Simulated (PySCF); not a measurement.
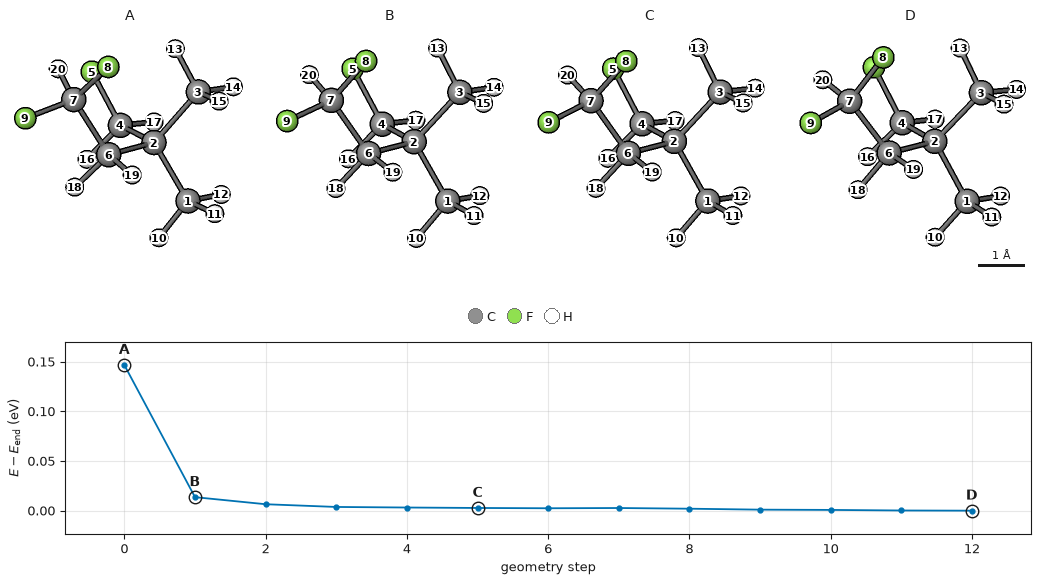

Frames of a relaxation of C₆H₁₁F₃, marked on the history of the run. A ball-and-stick model, seen from a free direction.

The start comes from GFN2-xTB. Its atoms were then displaced at random by about 0.01 Å.

These are results of PBE0-D3(BJ)/def2-SVP geometry optimisation, gas phase (PySCF 2.14.0, density-fitted response routines), not measurements. 

Question: What happens along the run?

Answer: Over 12 geometry steps the energy falls by 0.147 eV. H20 moves most after the best rigid fit: 0.42 Å. Largest moves by element: H 0.42 Å, F 0.41 Å, C 0.11 Å. Some distances before and after: C4–F5 1.341 → 1.378 Å, C1–H10 1.069 → 1.102 Å, C6–C7 1.535 → 1.510 Å, C4–H17 1.124 → 1.104 Å. Among the angles between lasting bonds that change: C2–C4–F5 114.4° → 111.7°, C2–C6–C7 116.4° → 118.7°, H11–C1–H12 105.5° → 107.6°. From step 0 to 1: F and H atoms move most (0.25 Å), energy −0.133 eV. From step 1 to 5: F9 moves most (0.06 Å), energy −0.011 eV. From step 5 to 12: F8 moves most (0.16 Å), energy −0.003 eV.

Time and hardware: the PBE0-D3(BJ)/def2-SVP geometry optimisation behind this (20 atoms in its input) took 6.2 min of wall time on one thread of Arm Neoverse N1, with a peak memory of 0.76 GiB. The host was shared, so the time is rough.
